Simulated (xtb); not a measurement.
CH7BN2Si: geometry relaxation (part 1 of 4)

The run: geometry relaxation of CH7BN2Si, SMILES C#[N+][BH2-]N[SiH3]. Method and program: GFN2-xTB (xtb 6.7.1).

The geometry comes from this level: GFN2-xTB.

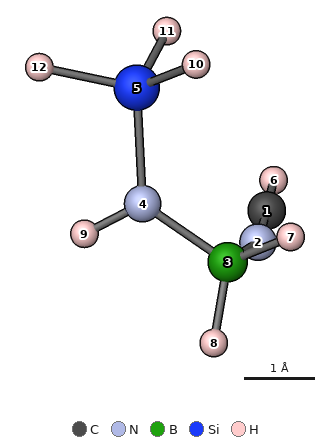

The starting structure (ball-and-stick view, seen at an oblique angle; atoms are numbered from 1 in the order of the input). Bond lengths as drawn: B–H 1.19 Å, B–N 1.50 Å, C–H 1.05 Å, C–N 1.15 Å, H–N 1.01 Å, H–Si 1.46 to 1.48 Å and N–Si 1.71 Å.

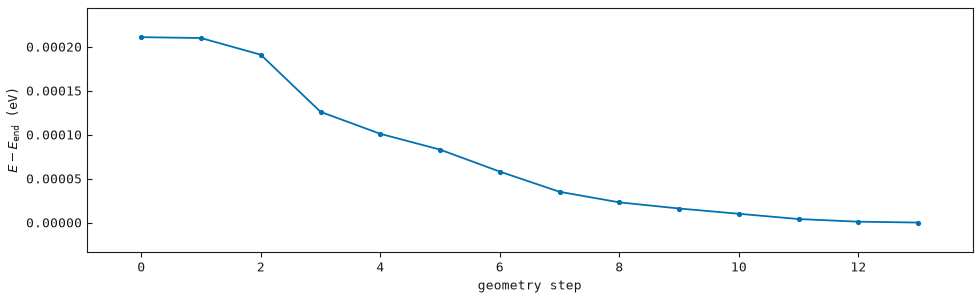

Progress of the relaxation, step by step (steps are counted from 0).

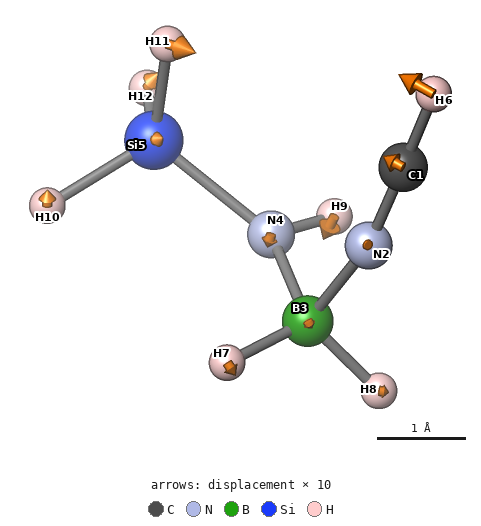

The starting structure with the displacements as orange arrows, magnified 10 times (ball-and-stick view, seen at a tilt). The two geometries are laid on each other by the best rigid fit. The energy falls by next to nothing (0.0 eV) in 13 geometry steps. The largest move after the best rigid fit is that of H6, 0.049 Å. By element the largest moves are H 0.049 Å, C 0.028 Å, N 0.017 Å, Si 0.016 Å, B 0.011 Å. (Atoms are counted from 1 in the order of the input.)

The input that produced these results follows, with the program's output.

**The input (struc.xyz)**
```
12

C     -1.28832000     0.81803000     1.83822000
N     -0.41924000     1.13475000     1.15823000
B      0.61549000     1.20062000     0.06801000
N      0.14036000     0.17358000    -0.92197000
Si     0.31351000    -1.52445000    -0.83500000
H     -2.09019000     0.50553000     2.44713000
H      1.62909000     0.89832000     0.61019000
H      0.59074000     2.31881000    -0.33618000
H     -0.54903000     0.51902000    -1.57051000
H      1.71037000    -1.85748000    -0.55969000
H     -0.51528000    -2.13957000     0.22909000
H     -0.13749000    -2.04717000    -2.12753000
```

Run as:
```bash
xtb struc.xyz --gfn 2 -o vtight > run.log
```

**Output**
```
* xtb version 6.7.1
   ID    Z sym.   atoms
    1    6 C      1
    2    7 N      2, 4
    3    5 B      3
    4   14 Si     5
    5    1 H      6-12

           -------------------------------------------------
          |                Calculation Setup                |
           -------------------------------------------------

          program call               : xtb struc.xyz --gfn 2 -o vtight
          coordinate file            : struc.xyz
          omp threads                :                     1

           -------------------------------------------------
          |                 G F N 2 - x T B                 |
           -------------------------------------------------

      * Hamiltonian:
        H0-scaling (s, p, d)           1.850000    2.230000    2.230000
        zeta-weighting                 0.500000
      * Dispersion:
        s8                             2.700000
        a1                             0.520000
        a2                             5.000000
        s9                             5.000000
      * Repulsion:
        kExp                           1.500000    1.000000
        rExp                           1.000000
      * Coulomb:
        alpha                          2.000000
        third order                    shell-resolved
        anisotropic                    true
        a3                             3.000000
        a5                             4.000000
        cn-shift                       1.200000
        cn-exp                         4.000000
        max-rad                        5.000000

          ...................................................
          :                      SETUP                      :
          :.................................................:
          :  # basis functions                  33          :
          :  # atomic orbitals                  32          :
          :  # shells                           18          :
          :  # electrons                        28          :
          :  max. iterations                   250          :
          :  Hamiltonian                  GFN2-xTB          :
          :  restarted?                      false          :
          :  GBSA solvation                  false          :
          :  PC potential                    false          :
          :  electronic temp.          300.0000000     K    :
          :  accuracy                    1.0000000          :
          :  -> integral cutoff          0.2500000E+02      :
          :  -> integral neglect         0.1000000E-07      :
          :  -> SCF convergence          0.1000000E-05 Eh   :
          :  -> wf. convergence          0.1000000E-03 e    :
          :  Broyden damping             0.4000000          :
          :  net charge                          0          :
          :  unpaired electrons                  0          :
          ...................................................

 iter      E             dE          RMSdq      gap      omega  full diag
   1    -14.5792656 -0.145793E+02  0.806E+00    5.20       0.0  T
   2    -14.7007265 -0.121461E+00  0.483E+00    3.29       1.0  T
   3    -14.6715659  0.291606E-01  0.255E+00    1.91       1.0  T
   4    -14.6983941 -0.268281E-01  0.220E+00    2.90       1.0  T
   5    -14.7246878 -0.262937E-01  0.662E-01    2.52       1.0  T
   6    -14.7252876 -0.599780E-03  0.302E-01    2.41       1.0  T
   7    -14.7253350 -0.474150E-04  0.859E-02    2.39       1.0  T
   8    -14.7253420 -0.707214E-05  0.519E-02    2.42       1.0  T
   9    -14.7253428 -0.784391E-06  0.241E-02    2.40       1.2  T
  10    -14.7253452 -0.238818E-05  0.659E-03    2.41       4.4  T
  11    -14.7253453 -0.111531E-06  0.485E-03    2.41       6.0  T
  12    -14.7253455 -0.156665E-06  0.624E-04    2.41      46.2  T
  13    -14.7253455 -0.293301E-09  0.407E-04    2.41      70.9  T

   *** convergence criteria satisfied after 13 iterations ***

         #    Occupation            Energy/Eh            Energy/eV
      -------------------------------------------------------------
         1        2.0000           -0.6936207             -18.8744
       ...           ...                  ...                  ...
         8        2.0000           -0.4667364             -12.7005
         9        2.0000           -0.4404076             -11.9841
        10        2.0000           -0.4167221             -11.3396
        11        2.0000           -0.4057679             -11.0415
        12        2.0000           -0.3984471             -10.8423
        13        2.0000           -0.3806918             -10.3592
        14        2.0000           -0.3518982              -9.5756 (HOMO)
        15                         -0.2633497              -7.1661 (LUMO)
        16                         -0.2578080              -7.0153
        17                         -0.1498966              -4.0789
        18                         -0.1385656              -3.7706
        19                         -0.1322818              -3.5996
       ...                                ...                  ...
        32                          1.2103169              32.9344
      -------------------------------------------------------------
                  HL-Gap            0.0885485 Eh            2.4095 eV
             Fermi-level           -0.3076239 Eh           -8.3709 eV

 SCC (total)                   0 d,  0 h,  0 min,  0.018 sec
 SCC setup                      ...        0 min,  0.000 sec (  1.208%)
 Dispersion                     ...        0 min,  0.000 sec (  0.679%)
 classical contributions        ...        0 min,  0.000 sec (  0.289%)
 integral evaluation            ...        0 min,  0.003 sec ( 14.302%)
 iterations                     ...        0 min,  0.009 sec ( 51.350%)
 molecular gradient             ...        0 min,  0.005 sec ( 30.872%)
 printout                       ...        0 min,  0.000 sec (  1.136%)

         :::::::::::::::::::::::::::::::::::::::::::::::::::::
         ::                     SUMMARY                     ::
         :::::::::::::::::::::::::::::::::::::::::::::::::::::
         :: total energy             -14.502225958005 Eh    ::
         :: gradient norm              0.000637936493 Eh/a0 ::
         :: HOMO-LUMO gap              2.409528550423 eV    ::
         ::.................................................::
         :: SCC energy               -14.725332505501 Eh    ::
         :: -> isotropic ES            0.054404288528 Eh    ::
         :: -> anisotropic ES          0.006671849213 Eh    ::
         :: -> anisotropic XC          0.022486229054 Eh    ::
         :: -> dispersion             -0.007882237366 Eh    ::
         :: repulsion energy           0.223106547496 Eh    ::
         :: add. restraining           0.000000000000 Eh    ::
         :: total charge              -0.000000000000 e     ::
         :::::::::::::::::::::::::::::::::::::::::::::::::::::

      -----------------------------------------------------------
     |                   =====================                   |
     |                        A N C O P T                        |
     |                   =====================                   |
     |               Approximate Normal Coordinate               |
     |                Rational Function Optimizer                |
      -----------------------------------------------------------
      -----------------------------------------------------------
     |                   =====================                   |
     |                        A N C O P T                        |
     |                   =====================                   |
     |               Approximate Normal Coordinate               |
     |                Rational Function Optimizer                |
      -----------------------------------------------------------

          ...................................................
          :                      SETUP                      :
          :.................................................:
          :   optimization level         verytight          :
          :   max. optcycles                   240          :
          :   ANC micro-cycles                  20          :
          :   degrees of freedom                30          :
          :.................................................:
          :   RF solver                   davidson          :
          :   write xtbopt.log                true          :
          :   linear?                        false          :
          :   energy convergence         0.1000000E-06 Eh   :
          :   grad. convergence          0.2000000E-03 Eh/α :
          :   maxmium RF displ.          1.0000000          :
          :   Hlow (freq-cutoff)         0.1000000E-01      :
          :   Hmax (freq-cutoff)         5.0000000          :
          :   S6 in model hess.         20.0000000          :
          ...................................................

generating ANC from exact Hessian ...
Using Lindh-Hessian (1995)
 Shifting diagonal of input Hessian by    9.8253665529978579E-003
 Lowest  eigenvalues of input Hessian
    0.000000    0.000000    0.000000    0.000000    0.000000    0.000000
    0.010000    0.011516    0.012235    0.016608    0.019949    0.025348
    0.030347    0.031394    0.035865    0.040437    0.043270    0.054923
 Highest eigenvalues
    0.830813    0.885050    0.975691    1.346482    1.545265    2.691322

........................................................................
.............................. CYCLE    1 ..............................
........................................................................

 iter      E             dE          RMSdq      gap      omega  full diag
   1    -14.7253455 -0.147253E+02  0.617E-05    2.41       0.0  T
   2    -14.7253455 -0.147065E-10  0.321E-05    2.41     898.0  T
   3    -14.7253455 -0.225420E-11  0.279E-05    2.41    1036.3  T
     SCC iter.                  ...        0 min,  0.003 sec
     gradient                   ...        0 min,  0.005 sec
 * total energy  :   -14.5022260 Eh     change       -0.7429133E-09 Eh
   gradient norm :     0.0006409 Eh/α   predicted     0.0000000E+00 (-100.00%)
   displ. norm   :     0.0159302 α      lambda       -0.2065370E-05
   maximum displ.:     0.0106408 α      in ANC's #3, #1, #2, ...

........................................................................
.............................. CYCLE    2 ..............................
........................................................................

 iter      E             dE          RMSdq      gap      omega  full diag
   1    -14.7253143 -0.147253E+02  0.200E-02    2.41       0.0  T
   2    -14.7253144 -0.284364E-07  0.124E-02    2.41       2.3  T
   3    -14.7253141  0.220439E-06  0.495E-03    2.41       5.8  T
   4    -14.7253143 -0.214677E-06  0.197E-03    2.41      14.7  T
   5    -14.7253144 -0.295076E-07  0.102E-03    2.41      28.2  T
   6    -14.7253144 -0.948978E-09  0.217E-04    2.41     132.9  T
   7    -14.7253144 -0.344258E-10  0.106E-04    2.41     272.3  T
     SCC iter.                  ...        0 min,  0.005 sec
     gradient                   ...        0 min,  0.003 sec
 * total energy  :   -14.5022260 Eh     change       -0.4175538E-07 Eh
   gradient norm :     0.0005051 Eh/α   predicted    -0.1032861E-05 (2373.60%)
   displ. norm   :     0.0233234 α      lambda       -0.4018640E-05
   maximum displ.:     0.0152983 α      in ANC's #3, #4, #5, ...

........................................................................
.............................. CYCLE    3 ..............................
........................................................................

 iter      E             dE          RMSdq      gap      omega  full diag
   1    -14.7252422 -0.147252E+02  0.346E-02    2.41       0.0  T
   2    -14.7252423 -0.132983E-06  0.204E-02    2.41       1.4  T
   3    -14.7252423  0.356475E-07  0.420E-03    2.41       6.9  T
   4    -14.7252423  0.279177E-07  0.368E-03    2.41       7.8  T
   5    -14.7252424 -0.109408E-06  0.177E-03    2.41      16.3  T
   6    -14.7252424 -0.589879E-08  0.362E-04    2.41      79.7  T
   7    -14.7252424 -0.980478E-10  0.197E-04    2.41     146.2  T
     SCC iter.                  ...        0 min,  0.003 sec
     gradient                   ...        0 min,  0.004 sec
 * total energy  :   -14.5022267 Eh     change       -0.6955846E-06 Eh
   gradient norm :     0.0012288 Eh/α   predicted    -0.2008813E-05 ( 188.79%)
   displ. norm   :     0.0103019 α      lambda       -0.3322326E-05
   maximum displ.:     0.0050998 α      in ANC's #4, #3, #1, ...

........................................................................
.............................. CYCLE    4 ..............................
........................................................................
```

The xtb run behind this (12 atoms in its input) took 0.28 s of wall time on one thread of Intel Xeon at 2.5 GHz (Skylake/Cascade Lake). The host was shared, so the time is rough.
